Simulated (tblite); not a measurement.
## Run report: C$_{4}$H$_{4}$O (charge +1), geometry relaxation (part 1 of 3)

- system: C$_{4}$H$_{4}$O, charge +1, multiplicity 2
- method: GFN2-xTB geometry optimisation, gas phase (tblite 0.8.0)

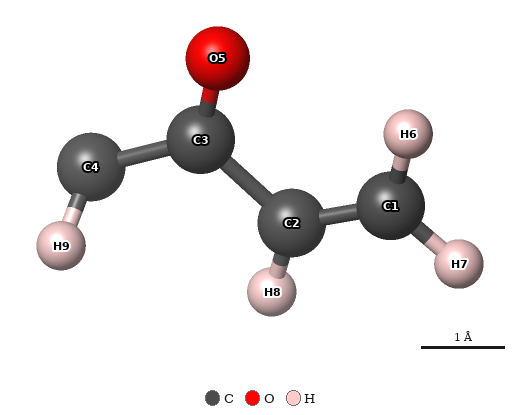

Fig. 1: The starting structure (ball-and-stick view, seen at a tilt; atoms are numbered from 1 in the order of the input).

The input
```
{"job": {"kind": "relax", "xc": "GFN2-xTB", "basis": "xTB"}, "charge": 1, "multiplicity": 2}
C     -2.012700    -0.071800     0.229100
C     -0.819100    -0.271600    -0.286200
C      0.411800     0.316900     0.390000
C      1.720400     0.037200    -0.277900
O      0.296300     1.013300     1.386400
H     -2.147200     0.558300     1.117000
H     -2.926400    -0.487300    -0.228300
H     -0.646600    -0.890500    -1.148400
H      1.734900     0.362600    -1.304300
```

The first line tells a small driver script what to run in tblite; the rest is the geometry in Å.

Launched with:
```bash
OMP_NUM_THREADS=1 python <driver script> task.json out
```

The program's output
```
step      E/eV     max force
  0    -378.85237    3.777
  1    -379.14896    3.187
  2    -379.37584    3.168
  3    -379.52059    1.117
  4    -379.65197    1.733
  5    -379.76283    1.834
  6    -379.88917    2.098
  7    -380.07619    3.339
  8    -380.20645    4.805
  9    -380.72509    4.416
 10    -380.97152   10.928
 11    -381.51325    5.536
 12    -381.60329    4.187
 13    -382.30471    3.217
 14    -382.89441    4.171
 15    -383.11096    1.518
 16    -383.19367    0.831
 17    -383.25579    0.955
 18    -383.31613    0.927
 19    -383.38885    0.867
 20    -383.42098    0.679
 21    -383.45082    0.521
 22    -383.48465    0.674
 23    -383.51793    0.691
 24    -383.54148    0.597
 25    -383.54767    1.514
 26    -383.56193    0.227
 27    -383.56548    0.222
 28    -383.57272    0.401
 29    -383.57883    0.390
 30    -383.58683    0.394
 31    -383.59625    0.432
 32    -383.60888    0.375
 33    -383.62069    0.354
 34    -383.62771    0.168
 35    -383.62961    0.371
 36    -383.63016    0.268
 37    -383.63082    0.067
 38    -383.63124    0.069
 39    -383.63159    0.072
 40    -383.63178    0.052
 41    -383.63193    0.040
 42    -383.63209    0.044
 43    -383.63232    0.062
 44    -383.63268    0.093
 45    -383.63313    0.100
 46    -383.63356    0.091
 47    -383.63388    0.072
 48    -383.63416    0.051
 49    -383.63452    0.073
 50    -383.63496    0.077
 51    -383.63532    0.048
 52    -383.63553    0.041
 53    -383.63569    0.048
 54    -383.63585    0.050
 55    -383.63597    0.032
 56    -383.63605    0.028
 57    -383.63610    0.030
 58    -383.63616    0.031
 59    -383.63622    0.028
 60    -383.63631    0.026
 61    -383.63639    0.025
 62    -383.63646    0.023
 63    -383.63651    0.021
 64    -383.63654    0.017
 65    -383.63659    0.017
 66    -383.63663    0.017
 67    -383.63666    0.015
 68    -383.63667    0.013
 69    -383.63668    0.008
```

Trajectory as extended XYZ (Å, eV, eV/Å), 70 frames, from step=0 to step=69
```
9
Properties=species:S:1:pos:R:3:forces:R:3 step=0 energy=-378.85237
C    -2.0127   -0.0718    0.2291   -0.0550   0.5290   0.5390
C    -0.8191   -0.2716   -0.2862    0.0720  -0.7920  -0.5690
C     0.4118    0.3169    0.3900    2.5600   1.7540   2.0530
C     1.7204    0.0372   -0.2779   -3.6940  -0.0240   0.7870
O     0.2963    1.0133    1.3864    0.0220  -1.4330  -1.9780
H    -2.1472    0.5583    1.1170   -0.2650  -0.2800  -0.3080
H    -2.9264   -0.4873   -0.2283    0.4780   0.1290   0.1550
H    -0.6466   -0.8905   -1.1484    0.2110  -0.0360  -0.2010
H     1.7349    0.3626   -1.3043    0.6700   0.1540  -0.4780
9
Properties=species:S:1:pos:R:3:forces:R:3 step=1 energy=-379.14896
C    -2.0135   -0.0642    0.2368    0.9980   0.0630  -0.2600
C    -0.8181   -0.2829   -0.2943   -0.7580  -0.3200   0.0320
C     0.4484    0.3419    0.4193    2.1680  -1.0710  -1.8080
C     1.6676    0.0369   -0.2667   -2.6210  -0.0410  -0.5890
O     0.2966    0.9929    1.3582   -0.7840   1.6470   2.6130
H    -2.1510    0.5543    1.1126   -0.2520   0.0010   0.0390
H    -2.9196   -0.4855   -0.2261    0.4370   0.0930   0.1470
H    -0.6436   -0.8910   -1.1512    0.2790  -0.1920  -0.3950
H     1.7445    0.3648   -1.3112    0.5330  -0.1800   0.2200
9
Properties=species:S:1:pos:R:3:forces:R:3 step=2 energy=-379.37584
C    -1.9990   -0.0565    0.2397    0.6570  -0.1670  -0.4210
C    -0.8287   -0.2980   -0.3011   -0.5200  -0.1560  -0.0360
C     0.5142    0.3480    0.4180   -1.3480   0.8070   1.6330
C     1.5805    0.0359   -0.2656    0.7750  -0.4350  -3.0410
O     0.2849    0.9996    1.3727   -0.4720   0.4490   1.0870
H    -2.1582    0.5508    1.1093   -0.1710   0.1970   0.2500
H    -2.9068   -0.4824   -0.2218    0.4410   0.0890   0.1580
H    -0.6366   -0.8944   -1.1598    0.2780  -0.2200  -0.3930
H     1.7612    0.3640   -1.3139    0.3610  -0.5640   0.7640
9
Properties=species:S:1:pos:R:3:forces:R:3 step=3 energy=-379.52059
C    -1.9878   -0.0566    0.2354   -0.3260   0.1310   0.1850
C    -0.8374   -0.3033   -0.3031    0.5240  -0.3120  -0.5190
C     0.5139    0.3588    0.4367   -0.3610   0.5430   0.7880
C     1.5690    0.0306   -0.3013   -0.5440  -0.2670  -0.9380
O     0.2766    1.0068    1.3893   -0.2190   0.1880   0.7910
H    -2.1620    0.5523    1.1115   -0.0810   0.0640   0.0270
H    -2.8986   -0.4806   -0.2190    0.3750   0.0530   0.1340
H    -0.6317   -0.8978   -1.1665    0.2280  -0.1240  -0.2310
H     1.7694    0.3571   -1.3055    0.4040  -0.2770  -0.2350
9
Properties=species:S:1:pos:R:3:forces:R:3 step=4 energy=-379.65197
C    -1.9800   -0.0504    0.2374    0.3130  -0.0290  -0.0760
C    -0.8367   -0.3219   -0.3204    0.2840   0.2420   0.0440
C     0.5311    0.3857    0.4745   -0.1480   0.4050   0.2760
C     1.5104    0.0189   -0.3555   -1.3550  -0.1450   1.0700
O     0.2594    1.0188    1.4266    0.1860  -0.2270   0.2480
H    -2.1702    0.5536    1.1126    0.0690   0.1100   0.0110
H    -2.8770   -0.4765   -0.2115    0.0350  -0.1170  -0.0080
H    -0.6190   -0.9052   -1.1815    0.1820  -0.2250  -0.3400
H     1.7933    0.3441   -1.3048    0.4340  -0.0140  -1.2270
9
Properties=species:S:1:pos:R:3:forces:R:3 step=5 energy=-379.76283
C    -1.9565   -0.0459    0.2339   -0.5680   0.2030   0.4490
C    -0.8402   -0.3355   -0.3326    1.3100   0.0300  -0.7100
C     0.5502    0.4217    0.5204    0.1660   0.0280  -0.4290
C     1.4222    0.0042   -0.3967   -1.4010   0.4060   1.1110
O     0.2439    1.0273    1.4686    0.3150  -0.1540   0.3510
H    -2.1783    0.5572    1.1147    0.2910  -0.0010  -0.2350
H    -2.8540   -0.4743   -0.2039   -0.1020  -0.1960  -0.0550
H    -0.6023   -0.9176   -1.2046   -0.0040  -0.0260   0.0180
H     1.8264    0.3300   -1.3224   -0.0060  -0.2880  -0.4990
9
Properties=species:S:1:pos:R:3:forces:R:3 step=6 energy=-379.88917
C    -1.9360   -0.0372    0.2366    0.1150  -0.1730  -0.1030
C    -0.8232   -0.3527   -0.3616    1.1360   0.4220  -0.4130
C     0.5727    0.4677    0.5737    0.6020  -0.0510  -0.4700
C     1.2965   -0.0049   -0.4433   -1.4970   1.2220   0.8180
O     0.2292    1.0363    1.5276    0.4390  -0.3540  -0.1420
H    -2.1828    0.5617    1.1132    0.5410   0.0600  -0.2370
H    -2.8273   -0.4751   -0.1955   -0.1950  -0.2660  -0.1000
H    -0.5823   -0.9329   -1.2319   -0.3100  -0.1190  -0.0520
H     1.8648    0.3042   -1.3414   -0.8310  -0.7410   0.6990
9
Properties=species:S:1:pos:R:3:forces:R:3 step=7 energy=-380.07619
C    -1.8995   -0.0288    0.2351    0.0610  -0.3650  -0.2550
C    -0.7957   -0.3719   -0.4020    2.2440   0.4810  -0.8870
C     0.6128    0.5333    0.6480    1.2070  -0.0250  -0.9600
C     1.1071   -0.0054   -0.5077   -1.7600   2.2140   1.7740
O     0.2113    1.0451    1.6058    0.7130  -0.6870  -0.9250
H    -2.1848    0.5688    1.1099    0.9220  -0.0160  -0.3590
H    -2.7907   -0.4779   -0.1843   -0.1890  -0.2480  -0.1570
H    -0.5578   -0.9562   -1.2720   -1.0170  -0.3390  -0.1090
H     1.9088    0.2601   -1.3553   -2.1810  -1.0140   1.8780
9
Properties=species:S:1:pos:R:3:forces:R:3 step=8 energy=-380.20645
C    -1.8633   -0.0227    0.2323    0.1810  -0.7290  -0.6910
C    -0.7536   -0.3873   -0.4473    3.0090   1.0430  -0.9140
C     0.6530    0.5988    0.7157    0.7170  -0.3070  -1.5580
C     0.9134    0.0052   -0.5564   -1.1490   2.8960   3.6580
O     0.1988    1.0494    1.6781    1.1920  -0.8740  -1.6750
H    -2.1811    0.5760    1.1049    1.2210  -0.0740  -0.5290
H    -2.7564   -0.4824   -0.1746   -0.1350  -0.2490  -0.1230
H    -0.5397   -0.9820   -1.3128   -1.6520  -0.7240  -0.3980
H     1.9402    0.2120   -1.3626   -3.3850  -0.9820   2.2300
9
Properties=species:S:1:pos:R:3:forces:R:3 step=9 energy=-380.72509
C    -1.8468   -0.0275    0.2259    0.5450  -0.9320  -1.1180
C    -0.6985   -0.3747   -0.4755    1.9280   1.0500  -0.5780
C     0.6558    0.6238    0.7298    0.5280  -0.0050  -0.9020
C     0.8169    0.0382   -0.5332   -0.0490   2.2270   2.5200
O     0.2119    1.0408    1.7021    1.0000  -0.5070  -1.1100
H    -2.1633    0.5814    1.0964    1.2620  -0.1440  -0.6230
H    -2.7487   -0.4922   -0.1734    0.1530  -0.1730  -0.0630
H    -0.5435   -0.9998   -1.3343   -1.6960  -0.7190  -0.4470
H     1.9276    0.1771   -1.3604   -3.6720  -0.7980   2.3200
9
Properties=species:S:1:pos:R:3:forces:R:3 step=10 energy=-380.97152
C    -1.8311   -0.0611    0.1933    1.5730  -0.3650  -1.1720
C    -0.5731   -0.3085   -0.5170   -3.7480  -1.3670  -0.7760
C     0.6267    0.6375    0.7017    0.5130   4.2360   8.1470
C     0.7499    0.1339   -0.4009    3.9750  -2.8160  -9.7820
O     0.2750    1.0116    1.7055    0.0420   0.6300   1.4030
H    -2.0934    0.5856    1.0627    0.9910  -0.3580  -0.7570
H    -2.7565   -0.5200   -0.1814    0.7000  -0.0870  -0.0890
H    -0.5935   -1.0305   -1.3570   -0.7630   0.3390   0.2660
H     1.8075    0.1186   -1.3295   -3.2830  -0.2120   2.7590
9
Properties=species:S:1:pos:R:3:forces:R:3 step=11 energy=-381.51325
C    -1.8097   -0.0565    0.1883    0.9460  -0.5030  -0.9960
C    -0.5848   -0.3330   -0.5418   -4.1200  -1.1700  -0.4670
C     0.6628    0.6849    0.7710    1.1010  -0.3530  -2.1000
C     0.6869    0.1090   -0.4726    5.1650   1.9920   0.0330
O     0.2632    1.0280    1.7522   -0.1180   0.8210   2.0310
H    -2.0932    0.5836    1.0569    1.1450  -0.3340  -0.8020
H    -2.7312   -0.5174   -0.1752    0.4870  -0.1720  -0.1470
H    -0.5896   -1.0405   -1.3749   -1.0620  -0.0160  -0.0630
H     1.8071    0.1091   -1.3264   -3.5440  -0.2630   2.5120
9
Properties=species:S:1:pos:R:3:forces:R:3 step=12 energy=-381.60329
C    -1.8369   -0.0499    0.1975    0.8900  -0.6540  -1.0500
C    -0.6867   -0.3617   -0.5090    2.1240   1.3620   0.3590
C     0.6695    0.6490    0.7496    1.8400  -1.1970  -3.5650
C     0.8799    0.0685   -0.5058   -2.1210   1.6120   2.2430
O     0.2538    1.0400    1.7120   -0.2480   0.5700   1.4440
H    -2.1070    0.5713    1.0615    0.9870  -0.0520  -0.4180
H    -2.7496   -0.5065   -0.1819    0.2060  -0.1830  -0.1070
H    -0.5981   -1.0090   -1.3344   -1.0860  -0.8670  -0.9290
H     1.7863    0.1655   -1.3121   -2.5920  -0.5910   2.0230
9
Properties=species:S:1:pos:R:3:forces:R:3 step=13 energy=-382.30471
C    -1.8142   -0.0641    0.1760    0.9750  -0.4560  -0.9710
C    -0.6362   -0.3420   -0.5396    0.7770   0.6140   0.2050
C     0.6858    0.6803    0.7561    0.5760  -0.0160  -0.4350
C     0.8155    0.1070   -0.4739   -0.9390   0.7800   0.3960
O     0.2729    1.0353    1.7516    0.5600   0.0380  -0.1890
H    -2.0674    0.5710    1.0381    0.9230  -0.1090  -0.4670
H    -2.7377   -0.5202   -0.1838    0.3710  -0.1720  -0.1300
H    -0.6230   -1.0320   -1.3600   -0.7920  -0.3280  -0.4610
H     1.7158    0.1318   -1.2872   -2.4510  -0.3520   2.0530
9
Properties=species:S:1:pos:R:3:forces:R:3 step=14 energy=-382.89441
C    -1.7645   -0.0926    0.1265    0.6790  -0.0930  -0.6700
C    -0.5534   -0.3115   -0.6029   -3.8980  -1.4840  -0.0320
C     0.7130    0.7457    0.7901    0.0500   0.1800   0.4570
C     0.7132    0.1768   -0.4189    2.3930   0.3220  -1.4470
O     0.3330    1.0291    1.8124    0.5010   0.4910   0.5750
H    -1.9760    0.5651    0.9818    0.7080  -0.1510  -0.4510
H    -2.7099   -0.5497   -0.1911    0.6560  -0.1060  -0.1510
H    -0.6817   -1.0692   -1.4030    0.1380   0.6560   0.1710
H     1.5376    0.0735   -1.2174   -1.2270   0.1850   1.5490
9
Properties=species:S:1:pos:R:3:forces:R:3 step=15 energy=-383.11096
C    -1.7554   -0.0979    0.1108    0.1870  -0.0240  -0.3520
C    -0.5812   -0.3231   -0.6113   -1.3860  -0.5590   0.2670
C     0.7338    0.7552    0.7923   -0.4490   0.1800   1.1410
C     0.7375    0.1841   -0.4190   -0.9640  -0.0320   0.0530
O     0.3482    1.0353    1.8254    0.8830   0.1970  -0.5560
H    -1.9485    0.5581    0.9630    0.6040  -0.0320  -0.2880
H    -2.6992   -0.5550   -0.1959    0.4740  -0.1360  -0.1590
H    -0.6984   -1.0668   -1.4057    0.1980   0.3900  -0.1040
H     1.4746    0.0772   -1.1820    0.4520   0.0160  -0.0030
9
Properties=species:S:1:pos:R:3:forces:R:3 step=16 energy=-383.19367
C    -1.7477   -0.0992    0.1007   -0.4100  -0.0110  -0.0190
C    -0.6035   -0.3383   -0.6192   -0.3450  -0.1190   0.2920
C     0.7408    0.7645    0.8065   -0.4170  -0.2800  -0.1100
C     0.7083    0.1942   -0.4147   -0.6260  -0.0550   0.1690
O     0.3645    1.0428    1.8346    0.6460   0.4370   0.2860
H    -1.9285    0.5556    0.9504    0.5480   0.0480  -0.1940
H    -2.6832   -0.5593   -0.1984    0.1750  -0.2000  -0.1720
H    -0.7005   -1.0644   -1.4140    0.1300   0.1060  -0.3540
H     1.4612    0.0712   -1.1685    0.3000   0.0720   0.1020
9
Properties=species:S:1:pos:R:3:forces:R:3 step=17 energy=-383.25579
C    -1.7482   -0.1025    0.0894   -0.5850   0.0250   0.2220
C    -0.6234   -0.3518   -0.6251    0.2920  -0.0290  -0.0080
C     0.7395    0.7734    0.8187   -0.4900  -0.4680  -0.6020
C     0.6708    0.2067   -0.4077   -0.1300  -0.0900   0.2080
O     0.3949    1.0560    1.8536    0.5710   0.5150   0.5660
H    -1.8941    0.5544    0.9321    0.3610   0.1870   0.0110
H    -2.6648   -0.5693   -0.2045   -0.3370  -0.3230  -0.1960
H    -0.7038   -1.0635   -1.4321    0.1070   0.0430  -0.3450
H     1.4405    0.0637   -1.1471    0.2120   0.1390   0.1440
9
Properties=species:S:1:pos:R:3:forces:R:3 step=18 energy=-383.31613
C    -1.7578   -0.1059    0.0820   -0.4240  -0.0350   0.1990
C    -0.6396   -0.3646   -0.6288    0.5410   0.0120  -0.2640
C     0.7233    0.7745    0.8264   -0.3800  -0.3810  -0.5570
C     0.6394    0.2153   -0.3991    0.1630  -0.2380   0.0310
O     0.4364    1.0745    1.8726    0.5030   0.4970   0.6000
H    -1.8561    0.5578    0.9172    0.1210   0.2620   0.1640
H    -2.6571   -0.5852   -0.2146   -0.6780  -0.3410  -0.1370
H    -0.7043   -1.0596   -1.4528    0.0650   0.0250  -0.2560
H     1.4271    0.0602   -1.1254    0.0890   0.2000   0.2200
9
Properties=species:S:1:pos:R:3:forces:R:3 step=19 energy=-383.38885
C    -1.7774   -0.1141    0.0710   -0.1180  -0.1260   0.0920
C    -0.6578   -0.3832   -0.6383    0.4250   0.0570  -0.4870
C     0.6871    0.7712    0.8357   -0.1740   0.2300   0.8180
C     0.5975    0.2224   -0.3849    0.2810  -0.4310  -0.1450
O     0.5146    1.1101    1.9047    0.5260   0.0680  -0.5520
H    -1.7951    0.5688    0.8983   -0.2410   0.1180   0.1110
H    -2.6613   -0.6168   -0.2331   -0.7710  -0.1600   0.0710
H    -0.7041   -1.0511   -1.4878    0.0090  -0.0090  -0.1230
H     1.4079    0.0599   -1.0881    0.0620   0.2520   0.2160
9
Properties=species:S:1:pos:R:3:forces:R:3 step=20 energy=-383.42098
C    -1.7893   -0.1195    0.0690    0.1120  -0.2080  -0.0990
C    -0.6609   -0.3874   -0.6445    0.1130   0.0830  -0.3840
C     0.6686    0.7650    0.8426    0.1670   0.2810   0.5950
C     0.5904    0.2180   -0.3774    0.0530  -0.4660  -0.1450
O     0.5524    1.1278    1.9079    0.3420   0.0970  -0.2580
H    -1.7768    0.5751    0.8942   -0.3750  -0.0500  -0.0280
H    -2.6772   -0.6310   -0.2395   -0.5020   0.0400   0.2110
H    -0.7027   -1.0467   -1.5019   -0.0150  -0.0050  -0.0780
H     1.4070    0.0659   -1.0729    0.1050   0.2290   0.1860
9
Properties=species:S:1:pos:R:3:forces:R:3 step=21 energy=-383.45082
C    -1.7971   -0.1280    0.0655    0.1270  -0.2190  -0.2010
C    -0.6633   -0.3895   -0.6558   -0.1650   0.0730  -0.1940
C     0.6595    0.7621    0.8513    0.3230   0.1500   0.1350
C     0.5848    0.2067   -0.3713   -0.0500  -0.2610   0.1580
O     0.5876    1.1461    1.9104    0.2350   0.1260  -0.0470
H    -1.7705    0.5787    0.8901   -0.4220  -0.2350  -0.1940
H    -2.6987   -0.6407   -0.2399   -0.1480   0.2180   0.3080
H    -0.7013   -1.0436   -1.5157   -0.0390  -0.0250  -0.1080
H     1.4105    0.0755   -1.0572    0.1390   0.1730   0.1420
9
Properties=species:S:1:pos:R:3:forces:R:3 step=22 energy=-383.48465
C    -1.8064   -0.1428    0.0573    0.0580  -0.1190  -0.2100
C    -0.6703   -0.3916   -0.6740   -0.2600   0.0360   0.0200
C     0.6548    0.7606    0.8631    0.3900   0.0370  -0.1390
C     0.5766    0.1884   -0.3600   -0.1730   0.0220   0.4800
O     0.6382    1.1729    1.9138    0.1520   0.0620  -0.1010
H    -1.7703    0.5776    0.8798   -0.4220  -0.4090  -0.3300
H    -2.7277   -0.6486   -0.2340    0.1800   0.3230   0.3290
H    -0.7006   -1.0403   -1.5365   -0.0620  -0.0340  -0.1430
H     1.4171    0.0910   -1.0320    0.1370   0.0830   0.0950
```

The GFN2-xTB geometry optimisation behind this (9 atoms in its input) took 0.34 s on one thread of Arm Neoverse N1. The host was shared, so the time is rough.
